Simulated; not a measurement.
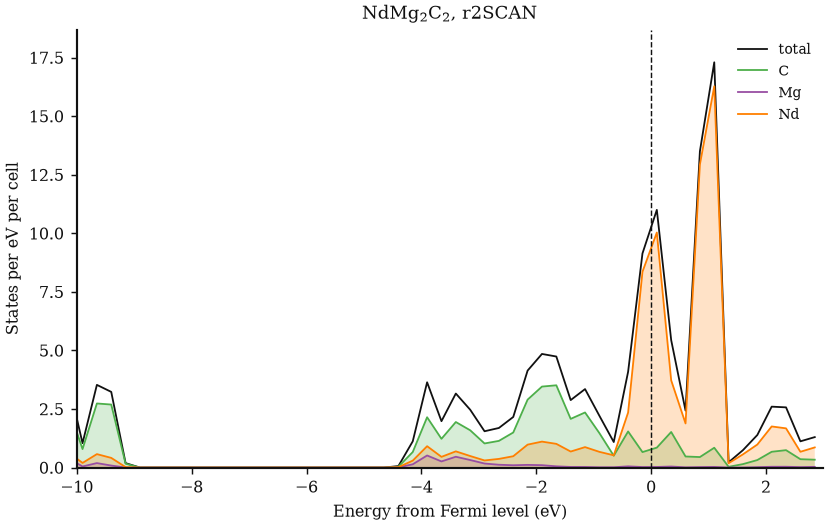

Density of states. Energies are counted from the Fermi level. The partial curves are projected on Löwdin-orthogonalised atomic shells.

System: NdMg₂C₂, space group P1 (No. 1), 5 atoms in the cell, a cell with substituted atoms.

```cif
data_structure
_symmetry_space_group_name_H-M 'P1'
_symmetry_Int_Tables_number 1
_cell_length_a 3.7888
_cell_length_b 3.8293
_cell_length_c 5.7918
_cell_angle_alpha 72.431
_cell_angle_beta 72.168
_cell_angle_gamma 88.861
_cell_volume 76.02
loop_
_atom_site_label
_atom_site_type_symbol
_atom_site_symmetry_multiplicity
_atom_site_Wyckoff_symbol
_atom_site_fract_x
_atom_site_fract_y
_atom_site_fract_z
_atom_site_occupancy
Mg1 Mg 1 a 0.24794 0.77397 0.48046 1
Mg2 Mg 1 a 0.72971 0.25705 0.50676 1
C1 C 1 a 0.64891 0.61420 0.75428 1
C2 C 1 a 0.36909 0.37612 0.27158 1
Nd1 Nd 1 a 0.06758 0.03532 0.95391 1
```

Level of theory: DFT with r2SCAN, PAW plane waves, no spin polarisation, 5×5×4 k mesh, Gaussian smearing of 0.14 eV.

Q: Metal or insulator, and how many states lie at the Fermi level?

A: It is a metal. The density of states at the Fermi level is about 10 per eV and cell (mean within 0.25 eV), or 2 per atom.

Q: Where is the tallest peak in the window, and which states make it?

A: The tallest peak in the window is at 1.1 eV; by projected weight it is Nd almost alone.

The open f shell carries no moment in this run, so this isn't likely the ground state. This magnetic state lies 608 meV an atom above the lowest one found. The structure was built from a prototype or by substitution, so it need not be a known phase. The atoms aren't at rest in this cell (largest force 1.8 eV/Å), so the relaxed material can differ. Spin-orbit coupling is left out, which matters for Nd.

Run time: the run behind this (5 atoms in its input) needed 3 min (wall time) on one thread (processor not recorded). The program was a development build.
